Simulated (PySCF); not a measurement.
# H9NOSi3: what the fields show

```xyz
14

N    -3.0564    0.0964    0.1525
Si   -1.5514   -0.5920    0.6504
Si    0.0463    0.9046   -0.0320
O     1.4683    0.2036    0.3328
Si    2.9813   -0.3507    0.3647
H    -3.8996   -0.4383    0.2833
H    -3.2457    1.0663    0.3457
H    -1.5614   -1.9080   -0.0083
H    -1.5045   -0.9038    2.1000
H     0.0832    2.1970    0.6751
H     0.1091    1.2329   -1.4638
H     3.1307   -1.2637   -0.7673
H     3.8926    0.7870    0.2533
H     3.1068   -1.0318    1.6515
```

Geometry: GFN2-xTB.

Computed with B3LYP/def2-SVPD, SCF density, gas phase (PySCF).

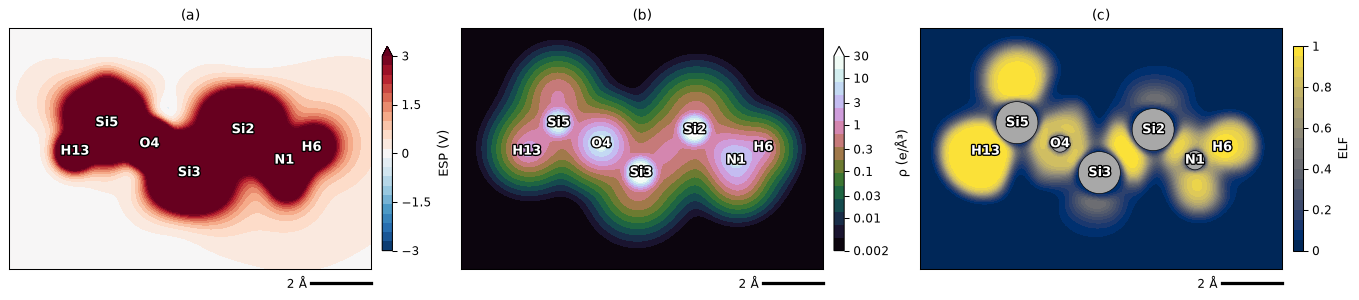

Figure 1. (a) electrostatic potential; (b) total electron density; (c) electron localisation function on the plane of atoms Si2, Si3 and O4. Grey discs cover the atomic cores in the ELF map.

Q: What do the fields say about this system?

A: Atoms in the plane: N, Si, O and H. Si–O (1.61 Å): ρ at the midpoint is about 1.1 e/Å³; the ELF peaks at about 0.85 between the atoms; a short, strongly polar bond. Si–N (1.73 Å): ρ is about 1.1 e/Å³ halfway; the ELF peaks at about 0.90 between the atoms: a shared but strongly polarised pair. Si–Si (2.29 Å): ρ is about 0.72 e/Å³ halfway; the ELF peaks at about 1 between the atoms: a covalent bond. N–H (1.01 Å): ρ at the midpoint is about 2.8 e/Å³; the ELF climbs to about 1 towards the hydrogen, as it does in any bond to H (an ordinary covalent bond to hydrogen). Si–H (1.46 Å): ρ at the midpoint is about 0.8 e/Å³; the ELF climbs to about 1 towards the hydrogen. The ELF also peaks beside O4, away from the bonds: lone-pair regions. The potential has no marked negative region in this plane.

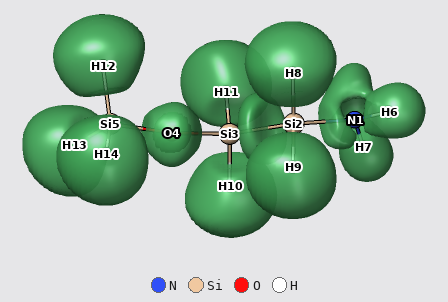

Figure 2. Isosurface of the electron localisation function at 0.8 (green), seen from one side. Only the valence region is drawn (cores and ρ < 0.01 e/Å³ removed).

Q: Describe the localisation domains.

A: The surface consists of one region between bonded Si–Si atoms (shared pairs), seven regions around hydrogen nuclei, one region wrapped around O (its lone pairs, merged into a ring or cap) and one joined region spread over several atoms (H, N), in which their bonds and any lone pairs are merged.

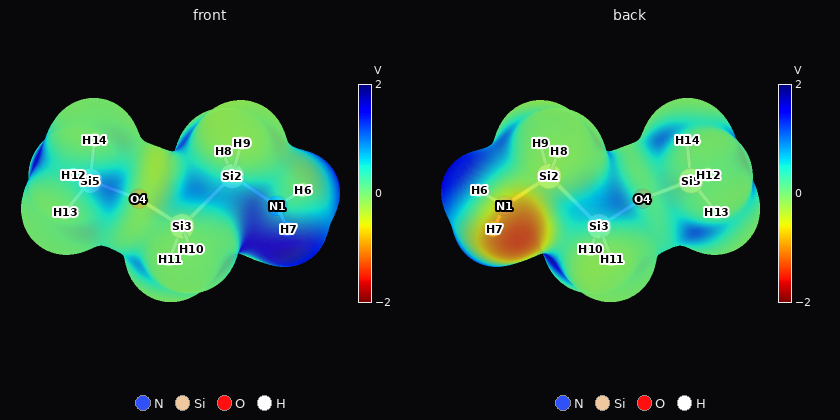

Figure 3. The molecular electrostatic potential painted on the density surface at 0.002 e/bohr³, seen from the front and from behind; red is negative and blue positive.

Q: Where is the surface potential most negative and most positive?

A: The most negative region (about −1.2 V) lies over N1, the most positive (about +1.7 V) over Si3, Si5 and H7. N1 is a likely acceptor of a hydrogen bond.

Time and hardware: the TDDFT B3LYP/def2-SVPD run behind this (14 atoms in its input) took 49 s (wall time) on one thread of Arm Neoverse N1, with a peak memory of 0.75 GiB. The host was shared with other jobs, which can slow a run.
